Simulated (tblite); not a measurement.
Run report: C$_{2}$H$_{7}$F$_{3}$NSi$_{2}$, geometry relaxation (part 1 of 2)

System: C$_{2}$H$_{7}$F$_{3}$NSi$_{2}$, multiplicity 2.
Method: GFN2-xTB geometry optimisation, gas phase (tblite 0.8.0).

It belongs to a series of runs on one base structure; here: H removed from Si.

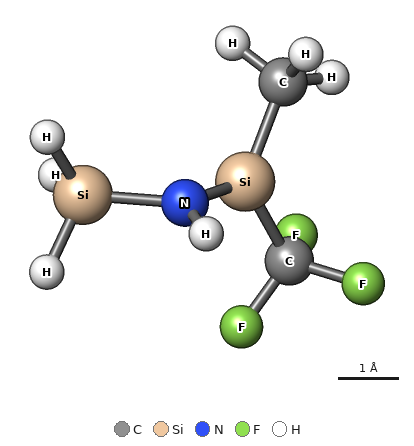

*The structure as given in the input (ball-and-stick view, seen at a tilt).*

Bond lengths as drawn: C–F 1.38 to 1.39 Å, C–H 1.11 to 1.12 Å, C–Si 1.81 to 1.82 Å, H–N 1.02 Å, H–Si 1.47 to 1.48 Å and N–Si 1.72 to 1.74 Å.

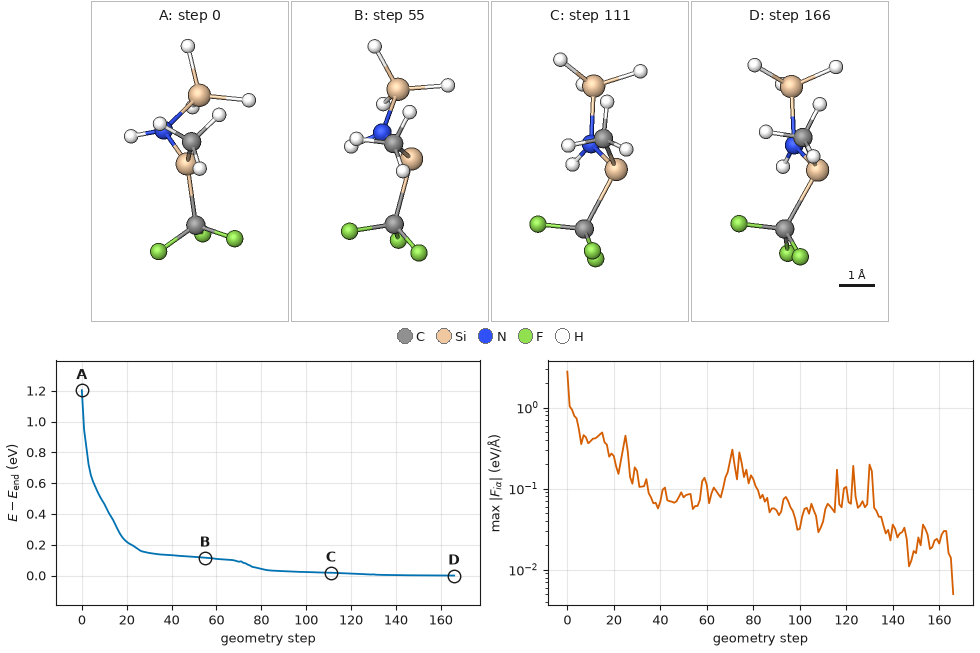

*Frames of the relaxation (ball-and-stick view, seen at an oblique angle) above the curves, on which the letters mark them (steps are counted from 0).*

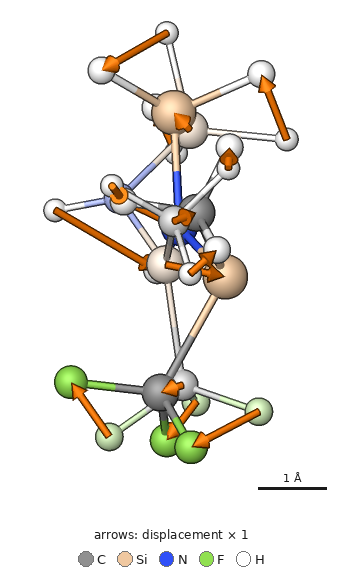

*Start (faint) and end (solid) with the displacements as orange arrows, at true length (ball-and-stick view, seen at an oblique angle). The two geometries are laid on each other by the best rigid fit.*

After 166 geometry steps the energy has fallen by 1.204 eV. Largest force component: 2.8 eV/Å at the start, 0.005 eV/Å at the end. H12 moves most after the best rigid fit: 1.90 Å. By element the largest moves are H 1.90 Å, F 1.21 Å, N 1.05 Å, Si 0.92 Å, C 0.46 Å. Among the contacts that change: Si2–C5 1.821 → 1.965 Å, C1–Si2 1.814 → 1.898 Å, C5–F6 1.388 → 1.347 Å, C1–H10 1.120 → 1.085 Å. Among the angles that change: N3–Si2–C5 120.6° → 102.2°, C1–Si2–C5 118.3° → 106.8°, N3–Si4–H15 115.0° → 106.4°. (Atoms are counted from 1 in the order of the input.)

These pictures come from the run below.

## Input file
```
{"job": {"kind": "relax", "xc": "GFN2-xTB", "basis": "xTB"}, "charge": 0, "multiplicity": 2}
C     -1.105800     1.790200    -0.192600
Si    -0.511900     0.076700    -0.178600
N      1.082900    -0.273600    -0.704100
Si     2.376400    -0.305200     0.459500
C     -1.732400    -1.257600     0.035000
F     -2.583700    -0.910100     1.075000
F     -2.479300    -1.495100    -1.109000
F     -1.091800    -2.433200     0.353700
H     -2.207100     1.885500    -0.061600
H     -0.583400     2.340300     0.631000
H     -0.850500     2.353100    -1.124600
H      1.251100    -0.701800    -1.618600
H      3.036600    -1.628400     0.387100
H      3.433800     0.677000     0.167100
H      1.960800    -0.109900     1.858900
```

The first line tells a small driver script what to run in tblite; the rest is the geometry in Å.

Launch command:
```bash
OMP_NUM_THREADS=1 python <driver script> task.json out
```

## Log
```
step      E/eV     max force
  0    -772.12657    2.860
  1    -772.38222    1.316
  2    -772.49412    1.097
  3    -772.60879    0.834
  4    -772.67750    0.750
  5    -772.72034    0.560
  6    -772.75338    0.493
  7    -772.78639    0.505
  8    -772.81564    0.497
  9    -772.84116    0.382
 10    -772.86472    0.431
 11    -772.89320    0.451
 12    -772.92317    0.437
 13    -772.94659    0.454
 14    -772.97124    0.528
 15    -773.00165    0.578
 16    -773.03149    0.533
 17    -773.05857    0.447
 18    -773.08095    0.306
 19    -773.09769    0.309
 20    -773.11125    0.266
 21    -773.12191    0.222
 22    -773.12960    0.209
 23    -773.13769    0.248
 24    -773.14795    0.340
 25    -773.15800    0.452
 26    -773.16813    0.289
 27    -773.17403    0.154
 28    -773.17699    0.123
 29    -773.18056    0.191
 30    -773.18368    0.170
 31    -773.18604    0.118
 32    -773.18802    0.117
 33    -773.19005    0.118
 34    -773.19202    0.137
 35    -773.19354    0.093
 36    -773.19462    0.098
 37    -773.19548    0.077
 38    -773.19621    0.078
 39    -773.19693    0.068
 40    -773.19782    0.079
 41    -773.19905    0.109
 42    -773.20060    0.124
 43    -773.20197    0.088
 44    -773.20288    0.076
 45    -773.20358    0.072
 46    -773.20431    0.090
 47    -773.20515    0.098
 48    -773.20612    0.085
 49    -773.20721    0.100
 50    -773.20849    0.095
 51    -773.20992    0.085
 52    -773.21133    0.100
 53    -773.21229    0.109
 54    -773.21335    0.076
 55    -773.21412    0.068
 56    -773.21503    0.069
 57    -773.21601    0.082
 58    -773.21797    0.125
 59    -773.22027    0.141
 60    -773.22237    0.122
 61    -773.22368    0.083
 62    -773.22457    0.089
 63    -773.22554    0.104
 64    -773.22662    0.095
 65    -773.22768    0.095
 66    -773.22849    0.082
 67    -773.22959    0.109
 68    -773.23211    0.155
 69    -773.23623    0.187
 70    -773.24074    0.264
 71    -773.23789    0.357
 72    -773.24778    0.211
 73    -773.25091    0.137
 74    -773.25973    0.298
 75    -773.26503    0.250
 76    -773.27433    0.164
 77    -773.27665    0.221
 78    -773.28020    0.169
 79    -773.28437    0.182
 80    -773.28731    0.174
 81    -773.29135    0.135
 82    -773.29378    0.134
 83    -773.29602    0.109
 84    -773.29735    0.096
 85    -773.29843    0.070
 86    -773.29927    0.079
 87    -773.30003    0.054
 88    -773.30069    0.067
 89    -773.30148    0.062
 90    -773.30203    0.065
 91    -773.30253    0.062
 92    -773.30306    0.062
 93    -773.30372    0.074
 94    -773.30444    0.080
 95    -773.30534    0.074
 96    -773.30601    0.065
 97    -773.30643    0.057
 98    -773.30674    0.046
 99    -773.30700    0.041
100    -773.30738    0.039
101    -773.30767    0.048
102    -773.30820    0.062
103    -773.30877    0.066
104    -773.30944    0.051
105    -773.31004    0.065
106    -773.31049    0.073
107    -773.31072    0.049
108    -773.31092    0.034
109    -773.31107    0.046
110    -773.31131    0.047
111    -773.31172    0.064
112    -773.31244    0.071
113    -773.31337    0.064
114    -773.31422    0.070
115    -773.31464    0.065
116    -773.31496    0.191
117    -773.31569    0.080
118    -773.31640    0.062
119    -773.31710    0.102
120    -773.31779    0.105
121    -773.31857    0.071
122    -773.31932    0.075
123    -773.31954    0.203
124    -773.32000    0.089
125    -773.32084    0.069
126    -773.32127    0.063
127    -773.32228    0.081
128    -773.32288    0.067
129    -773.32365    0.080
130    -773.32274    0.201
131    -773.32479    0.173
132    -773.32543    0.064
133    -773.32595    0.060
134    -773.32624    0.053
135    -773.32650    0.050
136    -773.32663    0.042
137    -773.32688    0.029
138    -773.32711    0.035
139    -773.32734    0.033
140    -773.32753    0.042
141    -773.32769    0.036
142    -773.32786    0.030
143    -773.32803    0.029
144    -773.32823    0.034
145    -773.32845    0.043
146    -773.32865    0.035
147    -773.32876    0.016
148    -773.32883    0.016
149    -773.32889    0.018
150    -773.32894    0.017
151    -773.32901    0.030
152    -773.32910    0.024
153    -773.32920    0.040
154    -773.32932    0.036
155    -773.32942    0.032
156    -773.32952    0.023
157    -773.32960    0.021
158    -773.32970    0.024
159    -773.32979    0.028
160    -773.32991    0.025
161    -773.33006    0.034
162    -773.33022    0.033
163    -773.33034    0.031
164    -773.33041    0.016
165    -773.33043    0.017
166    -773.33044    0.007
```

## Trajectory as extended XYZ (Å, eV, eV/Å), 31 of the 167 frames kept, from step=0 to step=166
```
15
Properties=species:S:1:pos:R:3:forces:R:3 step=0 energy=-772.12657
C    -1.1058    1.7902   -0.1926   -0.6590   2.7760  -0.1920
Si   -0.5119    0.0767   -0.1786    2.3030   0.4010   0.5700
N     1.0829   -0.2736   -0.7041   -0.0910  -0.3170  -0.4430
Si    2.3764   -0.3052    0.4595    1.0800  -0.4940   0.4300
C    -1.7324   -1.2576    0.0350   -1.1140  -1.5350   0.2190
F    -2.5837   -0.9101    1.0750    0.3560  -0.9320  -1.2910
F    -2.4793   -1.4951   -1.1090   -0.0670  -0.3390   1.1400
F    -1.0918   -2.4332    0.3537   -1.0960   0.7120  -0.2180
H    -2.2071    1.8855   -0.0616    0.8220  -0.0650   0.0600
H    -0.5834    2.3403    0.6310   -0.6690  -0.2760  -0.6880
H    -0.8505    2.3531   -1.1246   -0.1950  -0.4740   0.5950
H     1.2511   -0.7018   -1.6186   -0.0280   0.2620   0.4230
H     3.0366   -1.6284    0.3871   -0.1680   0.1470  -0.0820
H     3.4338    0.6770    0.1671   -0.2660   0.0760  -0.1690
H     1.9608   -0.1099    1.8589   -0.2090   0.0590  -0.3540
15
Properties=species:S:1:pos:R:3:forces:R:3 step=6 energy=-772.75338
C    -1.1078    1.8721   -0.2095    0.0210   0.2450   0.1170
Si   -0.3769    0.1401    0.0000   -0.2150  -0.3080   0.1400
N     1.1390   -0.3044   -0.6765   -0.1990  -0.0170   0.1660
Si    2.4678   -0.3466    0.4716    0.1420  -0.1300  -0.0960
C    -1.7370   -1.2794    0.0066   -0.3540  -0.3120   0.1430
F    -2.6235   -1.0087    0.9964    0.0410   0.1340   0.0060
F    -2.5350   -1.5566   -1.0597    0.3280   0.2040  -0.1770
F    -1.1844   -2.4638    0.3487    0.0970   0.0650  -0.1300
H    -2.1892    1.8999   -0.0497    0.2560  -0.0750  -0.1350
H    -0.6469    2.4307    0.6086   -0.1810   0.3040  -0.2870
H    -0.8630    2.3743   -1.1520   -0.0900  -0.2220   0.2170
H     1.2580   -0.6836   -1.6119   -0.0880   0.1510   0.2450
H     3.0543   -1.6757    0.3692    0.1510  -0.0630  -0.0170
H     3.4157    0.7098    0.1285    0.0620   0.0370  -0.0890
H     1.9244   -0.1000    1.8077    0.0280  -0.0110  -0.1030
15
Properties=species:S:1:pos:R:3:forces:R:3 step=11 energy=-772.89320
C    -1.0864    1.8909   -0.1790   -0.0360  -0.3250  -0.0320
Si   -0.4074    0.1232    0.1243    0.1620   0.3070   0.0100
N     1.1046   -0.3264   -0.5721   -0.0380  -0.0640   0.1420
Si    2.5318   -0.3857    0.4440   -0.1590   0.1220  -0.0030
C    -1.7640   -1.3056    0.0180    0.3130   0.2810  -0.0060
F    -2.6732   -1.0347    0.9793   -0.2050  -0.2100  -0.0460
F    -2.4715   -1.5188   -1.1129   -0.0140   0.1410  -0.1180
F    -1.2057   -2.4937    0.3175   -0.0700  -0.0650   0.0800
H    -2.1579    1.8801   -0.0780   -0.4130  -0.0180   0.0940
H    -0.7043    2.5920    0.5470    0.1540   0.0190   0.2150
H    -0.8725    2.3144   -1.1481    0.2090  -0.1390  -0.3750
H     1.2152   -0.6232   -1.5337   -0.2130   0.0810   0.0650
H     3.1247   -1.7173    0.3504    0.1020   0.0700  -0.0680
H     3.4277    0.7183    0.0767    0.0430  -0.1590  -0.0860
H     1.9344   -0.1056    1.7446    0.1650  -0.0410   0.1310
15
Properties=species:S:1:pos:R:3:forces:R:3 step=17 energy=-773.05857
C    -1.1273    1.8864   -0.1855    0.0810  -0.1170   0.0810
Si   -0.4229    0.1806    0.3060   -0.1920  -0.1590   0.1600
N     1.0307   -0.3754   -0.4246    0.0950   0.1260   0.0180
Si    2.5512   -0.3998    0.4362    0.1490  -0.0760   0.1230
C    -1.7504   -1.2715    0.0425   -0.0480   0.0750  -0.0100
F    -2.7815   -1.1313    0.9061   -0.0440   0.0440  -0.1420
F    -2.3177   -1.3451   -1.1968    0.1850   0.0130   0.2700
F    -1.2323   -2.4894    0.2988   -0.0110   0.1210  -0.1690
H    -2.2190    1.8643   -0.0887    0.3490   0.1640  -0.2130
H    -0.7370    2.6653    0.4813   -0.1660  -0.2200  -0.3130
H    -0.8182    2.1214   -1.2131   -0.3180   0.0400   0.3110
H     1.0466   -0.5202   -1.4252    0.0080  -0.0650  -0.0020
H     3.2406   -1.6902    0.2871   -0.1680   0.0910  -0.0420
H     3.4721    0.6458   -0.0371   -0.1370  -0.0070  -0.0280
H     2.0608   -0.1329    1.7913    0.2160  -0.0290  -0.0430
15
Properties=species:S:1:pos:R:3:forces:R:3 step=22 energy=-773.12960
C    -1.1344    1.8379   -0.1770   -0.0980   0.1360  -0.0690
Si   -0.4442    0.1759    0.4429    0.0270   0.0320   0.0270
N     1.0017   -0.3642   -0.3273   -0.0080   0.1270   0.0570
Si    2.5721   -0.4111    0.4382    0.0470   0.0060  -0.0180
C    -1.7528   -1.2388    0.0660   -0.0780  -0.1160  -0.0040
F    -2.8621   -1.1737    0.8318    0.0130   0.0590  -0.0310
F    -2.1929   -1.2285   -1.2140   -0.0360   0.0870  -0.1110
F    -1.2416   -2.4687    0.2551    0.0430  -0.0480   0.0560
H    -2.2175    1.8830   -0.1386   -0.0970  -0.1360   0.0520
H    -0.7706    2.6811    0.3986    0.1180  -0.0050   0.0770
H    -0.8448    2.0120   -1.2104    0.0540  -0.0570  -0.0840
H     0.9524   -0.4752   -1.3334    0.1070  -0.0940   0.0730
H     3.2713   -1.6769    0.2362   -0.1440  -0.1470  -0.0360
H     3.4648    0.6103   -0.1134   -0.0760   0.1520  -0.0330
H     2.1943   -0.1552    1.8232    0.1270   0.0030   0.0430
15
Properties=species:S:1:pos:R:3:forces:R:3 step=28 energy=-773.17699
C    -1.1575    1.8216   -0.1850    0.0290  -0.0870   0.0030
Si   -0.4688    0.1923    0.5231    0.0920  -0.0180  -0.0550
N     1.0009   -0.2928   -0.2395   -0.0090  -0.0550   0.0500
Si    2.6050   -0.4099    0.4418   -0.0660   0.0730  -0.0370
C    -1.7587   -1.2267    0.0680    0.0320   0.0710  -0.0110
F    -2.9149   -1.1852    0.7600    0.0570  -0.0110   0.0050
F    -2.1157   -1.1322   -1.2364   -0.0130  -0.0920  -0.0770
F    -1.2516   -2.4632    0.2338   -0.0870   0.0160  -0.0290
H    -2.2418    1.8530   -0.1546   -0.0130   0.0420   0.1150
H    -0.7569    2.6703    0.3579   -0.0910   0.0790  -0.0270
H    -0.8605    1.9224   -1.2266    0.0370   0.0040  -0.0400
H     0.9376   -0.4979   -1.2304   -0.0110  -0.0330   0.0750
H     3.2022   -1.7208    0.1820   -0.0600   0.0170  -0.0440
H     3.4130    0.6485   -0.1741    0.0420  -0.0240   0.0110
H     2.3633   -0.1713    1.8579    0.0600   0.0180   0.0610
15
Properties=species:S:1:pos:R:3:forces:R:3 step=33 energy=-773.19005
C    -1.1599    1.8137   -0.1865   -0.0300   0.0500   0.0380
Si   -0.4681    0.1962    0.5411   -0.1070   0.0140   0.0470
N     1.0028   -0.2905   -0.1994   -0.0080  -0.0420   0.0030
Si    2.6146   -0.3961    0.4466    0.0730  -0.0220   0.0670
C    -1.7575   -1.2174    0.0523    0.0290  -0.0240  -0.0620
F    -2.9164   -1.1780    0.7368   -0.0360   0.0790  -0.0220
F    -2.0976   -1.1289   -1.2603   -0.0210  -0.0040   0.0270
F    -1.2720   -2.4614    0.2190    0.0490  -0.0220  -0.0010
H    -2.2445    1.8474   -0.1263    0.0100  -0.0280  -0.0430
H    -0.7794    2.6879    0.3309    0.0440   0.0150   0.0020
H    -0.8630    1.8948   -1.2324   -0.0860   0.0020   0.0320
H     0.9331   -0.5229   -1.1807   -0.0190  -0.0650  -0.0680
H     3.1536   -1.7247    0.1499    0.0150   0.0420  -0.0230
H     3.4103    0.6577   -0.1899    0.0580  -0.0190   0.0080
H     2.4396   -0.1696    1.8769    0.0290   0.0240  -0.0030
15
Properties=species:S:1:pos:R:3:forces:R:3 step=39 energy=-773.19693
C    -1.1690    1.8177   -0.1769   -0.0210  -0.0010  -0.0140
Si   -0.4785    0.1990    0.5521    0.0500   0.0050  -0.0220
N     0.9968   -0.3049   -0.1770    0.0330   0.0130   0.0040
Si    2.6209   -0.3889    0.4553    0.0190  -0.0230  -0.0290
C    -1.7536   -1.2127    0.0357   -0.0360  -0.0140   0.0060
F    -2.9180   -1.1554    0.7123   -0.0370   0.0080   0.0130
F    -2.0929   -1.1310   -1.2748    0.0180   0.0170  -0.0570
F    -1.2752   -2.4588    0.2110    0.0100   0.0090   0.0170
H    -2.2533    1.8424   -0.1192   -0.0120   0.0320   0.0450
H    -0.7786    2.7003    0.3203   -0.0190  -0.0380   0.0010
H    -0.8914    1.8805   -1.2284   -0.0120   0.0170  -0.0110
H     0.9226   -0.5567   -1.1563    0.0050  -0.0400   0.0550
H     3.1447   -1.7154    0.1252    0.0280   0.0190   0.0170
H     3.4330    0.6500   -0.1918   -0.0170  -0.0150   0.0230
H     2.4881   -0.1582    1.8907   -0.0100   0.0100  -0.0470
15
Properties=species:S:1:pos:R:3:forces:R:3 step=44 energy=-773.20288
C    -1.1887    1.8194   -0.1731    0.0140   0.0070  -0.0050
Si   -0.4769    0.2037    0.5419   -0.0250  -0.0250  -0.0280
N     1.0086   -0.3090   -0.1612    0.0040  -0.0110  -0.0190
Si    2.6398   -0.3917    0.4527    0.0050   0.0290   0.0270
C    -1.7606   -1.2010    0.0136    0.0100  -0.0010   0.0230
F    -2.9274   -1.1292    0.6872   -0.0050   0.0110  -0.0680
F    -2.0890   -1.1423   -1.3037    0.0220   0.0210   0.0700
F    -1.2856   -2.4450    0.2157   -0.0060  -0.0110  -0.0120
H    -2.2710    1.8542   -0.0835    0.0090  -0.0100   0.0490
H    -0.7787    2.6925    0.3225   -0.0060   0.0340  -0.0040
H    -0.9410    1.8920   -1.2313   -0.0020   0.0000  -0.0090
H     0.9274   -0.6355   -1.1163   -0.0170  -0.0350  -0.0180
H     3.1607   -1.7146    0.1099    0.0210   0.0020   0.0300
H     3.4567    0.6489   -0.1786   -0.0050   0.0210  -0.0540
H     2.5212   -0.1343    1.8824   -0.0200  -0.0320   0.0190
15
Properties=species:S:1:pos:R:3:forces:R:3 step=50 energy=-773.20849
C    -1.1991    1.8259   -0.1667   -0.0050  -0.0250   0.0360
Si   -0.4746    0.2079    0.5375    0.0030   0.0170   0.0640
N     1.0137   -0.3258   -0.1480   -0.0060  -0.0220  -0.0330
Si    2.6551   -0.3825    0.4490    0.0180  -0.0120   0.0300
C    -1.7621   -1.1919    0.0070    0.0190   0.0190  -0.0610
F    -2.9510   -1.1093    0.6337   -0.0140   0.0160   0.0780
F    -2.0560   -1.1268   -1.3168    0.0550   0.0050  -0.0770
F    -1.3044   -2.4414    0.2162   -0.0110   0.0030   0.0200
H    -2.2776    1.8563   -0.0293    0.0220  -0.0180  -0.0160
H    -0.7834    2.7075    0.3103    0.0450  -0.0130  -0.0140
H    -0.9897    1.8914   -1.2341   -0.0270   0.0070   0.0160
H     0.9171   -0.7174   -1.0768    0.0120  -0.0280  -0.0310
H     3.1977   -1.7043    0.1171   -0.0330   0.0590   0.0300
H     3.4685    0.6526   -0.2043   -0.0730  -0.0060  -0.0040
H     2.5413   -0.1342    1.8834   -0.0040  -0.0020  -0.0400
15
Properties=species:S:1:pos:R:3:forces:R:3 step=55 energy=-773.21412
C    -1.2043    1.8259   -0.1532    0.0180   0.0060  -0.0030
Si   -0.4632    0.2070    0.5299    0.0230  -0.0170  -0.0040
N     1.0185   -0.3433   -0.1604   -0.0030  -0.0050   0.0610
Si    2.6577   -0.3678    0.4491   -0.0290  -0.0090  -0.0310
C    -1.7592   -1.1790   -0.0109    0.0120   0.0020   0.0130
F    -2.9571   -1.0763    0.6009    0.0320   0.0380  -0.0460
F    -2.0189   -1.1213   -1.3427   -0.0100  -0.0160   0.0060
F    -1.3261   -2.4334    0.2225    0.0070   0.0020  -0.0140
H    -2.2763    1.8512    0.0242    0.0020   0.0180   0.0280
H    -0.7661    2.7075    0.3028    0.0120  -0.0090   0.0250
H    -1.0458    1.9017   -1.2282    0.0190  -0.0560  -0.0100
H     0.9247   -0.8132   -1.0516   -0.0380  -0.0040  -0.0330
H     3.2098   -1.6845    0.1388    0.0230  -0.0360  -0.0130
H     3.4489    0.6666   -0.2263   -0.0450   0.0280   0.0100
H     2.5531   -0.1331    1.8832   -0.0220   0.0580   0.0120
15
Properties=species:S:1:pos:R:3:forces:R:3 step=61 energy=-773.22368
C    -1.1961    1.8203   -0.1251   -0.0100  -0.0140   0.0190
Si   -0.4443    0.2007    0.5443   -0.0300  -0.0420   0.0010
N     1.0094   -0.4075   -0.1488   -0.0010  -0.0390  -0.0350
Si    2.6533   -0.3648    0.4384    0.0080   0.0260   0.0240
C    -1.7406   -1.1572   -0.0402   -0.0370  -0.0060  -0.0060
F    -2.9567   -1.0021    0.5216   -0.0120  -0.0360  -0.0390
F    -1.9461   -1.1113   -1.3829   -0.0090   0.0100   0.0170
F    -1.3555   -2.4221    0.2197   -0.0290   0.0110   0.0250
H    -2.2554    1.8585    0.1169   -0.0100   0.0030   0.0080
H    -0.7328    2.7092    0.2913    0.0550  -0.0300  -0.0550
H    -1.1051    1.8542   -1.2112    0.0390   0.0330   0.0420
H     0.8874   -0.9230   -1.0135    0.0300   0.0340   0.0660
H     3.2595   -1.6675    0.1627   -0.0090   0.0260  -0.0180
H     3.3715    0.7034   -0.2629    0.0190   0.0060  -0.0080
H     2.5469   -0.0828    1.8679   -0.0050   0.0190  -0.0400
```

Timing: the GFN2-xTB geometry optimisation behind this (15 atoms in its input) took 2 s (wall time) on one thread of Arm Neoverse N1, with a peak memory of 0.18 GiB. The host was shared with other jobs, which can slow a run.
